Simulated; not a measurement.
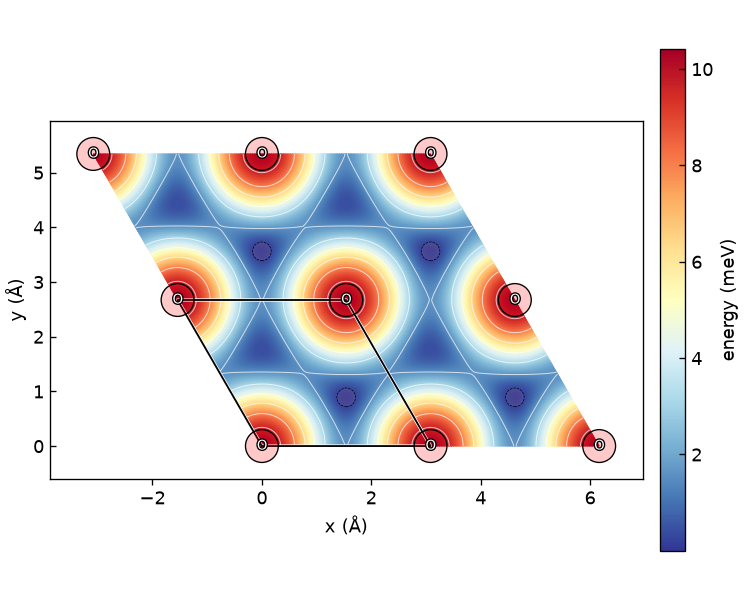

S on a two-dimensional sheet of GaO of the M2X2 type (4 atoms of substrate and one adsorbate in a 1 × 1 cell). 
- S is moved over the surface cell; relaxed at each place: the height of the adsorbate's atoms; substrate rigid; the origin of the map has the adsorbate above O3.
- Places are given modulo a cell vector. The map is drawn in real space over the plane of the surface.
- The grid has 6 × 6 points; 10 points were computed and 26 follow by symmetry.
- Energies are in meV, from the lowest grid point.
- With one adsorbate in each 1 × 1 cell, its nearest image is 3.1 Å away, so neighbouring adsorbates interact.
- These are results of an electronic-structure code, DFT PBE+D3(BJ), scalar-relativistic, plane waves, PAW, not measurements. Settings: cutoff 420 eV, k-mesh 9×9×1, gaussian smearing 0.05 eV, spin-polarised.

In the figure: a smooth colour map with a few white contour lines, labelled circles for the atoms of the top layer and small ones for the second layer, the outline of one cell of the 2 × 2 shown. Between grid points the surface is interpolated.

The lowest grid point is at a threefold hollow over a second-layer Ga atom, (4/6, 2/6) of the cell vectors. A higher local minimum lies near a threefold hollow, (2/6, 4/6) of the cell vectors (0.41 meV above the lowest at that grid point). The highest grid point, the top site over a surface O atom, (0/6, 0/6) of the cell vectors, lies 10.4 meV above the lowest. On the interpolated surface the easiest way out of the lowest well to the well at a threefold hollow, (2/6, 4/6) of the cell vectors passes a barrier of about 1.6 meV. At the lowest point the adsorbate has 3 O at 3.62 Å as nearest neighbours, at the highest 1 O at 3.34 Å. Its relaxed height above the top atom is 3.15 Å at the lowest and 3.34 Å at the highest point.

The system is changed to S on a two-dimensional sheet of AlO of the M2X2 type (4 atoms of substrate and one adsorbate in a 1 × 1 cell); all else is set up alike. With one adsorbate in each 1 × 1 cell, its nearest image is 3.0 Å away, so neighbouring adsorbates interact.

What will the new map look like?

Answer. The lowest place stays at a threefold hollow over a second-layer Al atom, (4/6, 2/6) of the cell vectors. The span from the lowest to the highest grid point grows from 10.4 to 29.5 meV. In the new map: at the lowest point the adsorbate has 3 O at 3.58 Å as nearest neighbours, at the highest 1 O at 3.48 Å. Its relaxed height above the top atom is 3.15 Å at the lowest and 3.48 Å at the highest point.

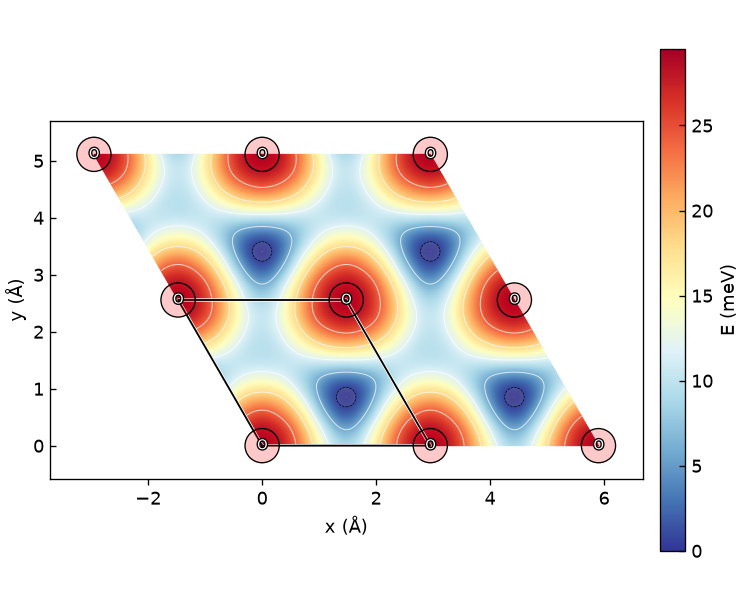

The map after the change, on a colour scale of its own. In the figure: a smooth colour map with a few white contour lines, labelled circles for the atoms of the top layer and small ones for the second layer, the outline of one cell of the 2 × 2 shown. Between grid points the surface is interpolated.

PAW datasets: the set soft_1.

Run times: of two timed runs behind this (inputs of 5 atoms), the shorter took 23 min of wall time and the longer 82 min, on one thread of Arm Neoverse N1 or Intel Xeon Platinum 8488C (Sapphire Rapids). Launch command: `dft run input.yaml --threads 1 --pin off --max-ram 3072MiB --backend cpu --events-out ev --progress --plain --runs-dir out`. The hosts were shared with other jobs. The program was a development build.
